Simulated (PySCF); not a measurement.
**UCCSD(T)/def2-TZVP run of N2H3 (hydrazinyl radical)**

What is the energy change on altering one bond length of N2H3 (hydrazinyl radical) at UCCSD(T)/def2-TZVP? The job is set up through a Python script.

The results are computed with PySCF 2.14.0.

2 further runs of the same task are left out: 2 set aside as unsound or not needed. Runs told in other sessions of the task aren't counted.

## (1) The system as given

N2H3: 5 atoms, total charge 0, spin state doublet. As SMILES, `[NH]N`. Geometry: relaxed at GFN2-xTB. This is one conformer, not always the lowest.

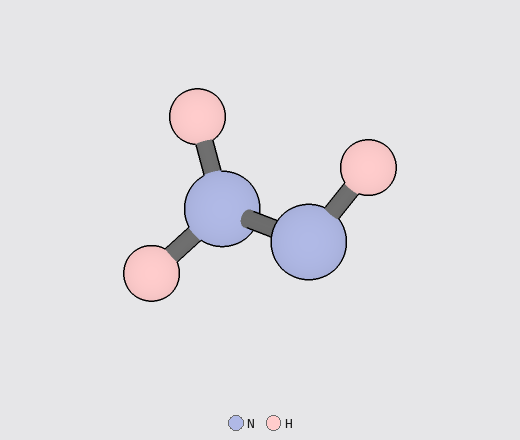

Viewed from a chosen angle; nitrogen light blue, hydrogen pink.

## (2) A single-point energy at UCCSD(T)/def2-TZVP

The input, input.py:

```python
from pyscf import gto, cc

molecule = gto.M(
    atom='''
N       -0.174970      -0.805480       0.447260
N       -0.126270       0.251970      -0.365880
H        0.751750      -0.989150       0.831090
H       -1.043070       0.577800      -0.638700
H        0.592550       0.964850      -0.273770
''',
    verbose=3,
    spin=1,
    max_memory=1860,
    basis='def2-tzvp',
)

mf = molecule.UHF()
mf.conv_tol = 1e-10
mf.kernel()
if not mf.converged:
    mf = mf.newton().run(mf.mo_coeff, mf.mo_occ)

mycc = cc.CCSD(mf, frozen=2)
mycc.kernel()
e_t = mycc.ccsd_t()
energy = mycc.e_tot + e_t
print('Final energy', energy)
```

Launch:

```
$ OMP_NUM_THREADS=1 python input.py
```

Output:

```text
converged SCF energy = -110.622956575701  <S^2> = 0.76573552  2S+1 = 2.0156741
E(UCCSD) = -111.0349201078124  E_corr = -0.4119635321109691
UCCSD(T) correction = -0.0149929872848923
Final energy -111.04991309509731
```

Run time: 57 s. Hardware: 1 thread of Arm Neoverse V1, shared host; peak memory 1.7 GiB.

## (3) The distorted shape, same level

The input, input.py:

```python
from pyscf import gto, cc

mol = gto.Mole()
mol.atom = '''
N       -0.189581      -1.122733       0.691215
N       -0.126270       0.251970      -0.365880
H        0.737139      -1.306403       1.075045
H       -1.043070       0.577800      -0.638700
H        0.592550       0.964850      -0.273770
'''
mol.charge = 0
mol.spin = 1
mol.max_memory = 1860
mol.basis = 'def2-tzvp'
mol.verbose = 4
mol.build()

mf = mol.UHF()
mf.conv_tol = 1e-10
mf.kernel()
if not mf.converged:
    mf = mf.newton().run(mf.mo_coeff, mf.mo_occ)

mycc = cc.CCSD(mf, frozen=2)
mycc.kernel()
e_t = mycc.ccsd_t()
etot = mycc.e_tot + e_t
print('E(%s) = %.9f' % ('CCSD(T)', etot))
```

Launch:

```
$ OMP_NUM_THREADS=1 python input.py
```

Output:

```text
PySCF version 2.14.0

[INPUT] num. atoms = 5
[INPUT] num. electrons = 17
[INPUT] charge = 0
[INPUT] spin (= nelec alpha-beta = 2S) = 1
[INPUT] symmetry False subgroup None
[INPUT] Mole.unit = angstrom
[INPUT] Symbol           X                Y                Z      unit          X                Y                Z       unit  Magmom
[INPUT]  1 N     -0.189581000000  -1.122733000000   0.691215000000 AA   -0.358256168421  -2.121657881011   1.306207043191 Bohr   0.0
[INPUT]  2 N     -0.126270000000   0.251970000000  -0.365880000000 AA   -0.238615717749   0.476154291607  -0.691412994456 Bohr   0.0
[INPUT]  3 H      0.737139000000  -1.306403000000   1.075045000000 AA    1.392990825736  -2.468743878310   2.031540621583 Bohr   0.0
[INPUT]  4 H     -1.043070000000   0.577800000000  -0.638700000000 AA   -1.971116628750   1.091883754774  -1.206968075760 Bohr   0.0
[INPUT]  5 H      0.592550000000   0.964850000000  -0.273770000000 AA    1.119757215111   1.823302251287  -0.517350321122 Bohr   0.0

nuclear repulsion = 31.2998535966641
number of shells = 34
number of NR pGTOs = 116
number of NR cGTOs = 80
basis = def2-tzvp
ecp = {}

[... 113 lines left out ...]
converged SCF energy = -110.554355637341  <S^2> = 0.91199295  2S+1 = 2.1559155
[... 12 lines left out ...]
Init t2, MP2 energy = -0.378951791955136
[... 21 lines left out ...]
UCCSD converged
[... 2 lines left out ...]
E(CCSD(T)) = -110.988959557
```

Run time: 65 s. Hardware: 1 thread of Arm Neoverse V1, shared host; peak memory 1.7 GiB.

## (4) Results

At UCCSD(T)/def2-TZVP, 2 core orbitals frozen:

| quantity | value |
| --- | --- |
| first shape: total energy | -111.04991 Eh |
| first shape: dipole moment (Hartree–Fock density) | 2.39 D |
| first shape: HOMO energy (Hartree–Fock orbitals) (highest over α and β) | -9.65 eV |
| first shape: LUMO energy (Hartree–Fock orbitals) (lowest over α and β) | 3.52 eV |
| first shape: correlation energy (2 core orbitals frozen) | -427.0 mEh |
| first shape: (T) correction | -14.99 mEh |
| first shape: ⟨S²⟩ of the reference determinant | 0.766 |
| first shape: T1 diagnostic | 0.021 |
| distorted shape: total energy | -110.98896 Eh |
| distorted shape: dipole moment (Hartree–Fock density) | 1.86 D |
| distorted shape: HOMO energy (Hartree–Fock orbitals) (highest over α and β) | -10.62 eV |
| distorted shape: LUMO energy (Hartree–Fock orbitals) (lowest over α and β) | 3.36 eV |
| distorted shape: correlation energy (2 core orbitals frozen) | -434.6 mEh |
| distorted shape: (T) correction | -18.24 mEh |
| distorted shape: ⟨S²⟩ of the reference determinant | 0.912 |
| distorted shape: T1 diagnostic | 0.051 |
| energy change with the N1–N2 bond stretched from 1.335 to 1.735 Å | 1.659 eV |

**Reading.** With the N1–N2 bond stretched from 1.335 to 1.735 Å the energy rises by 1.66 eV (160 kJ/mol). The first shape isn't relaxed at this level, so the change isn't measured from a minimum. The triples (first shape) make up 3.5 % of the correlation energy. ⟨S²⟩ (distorted shape) is 0.91 where a pure doublet has 0.75: the reference is spin-contaminated. The T1 diagnostic (distorted shape) of 0.051 is above the customary mark for such species, so a single reference may not serve. The triples (distorted shape) make up 4.2 % of the correlation energy.
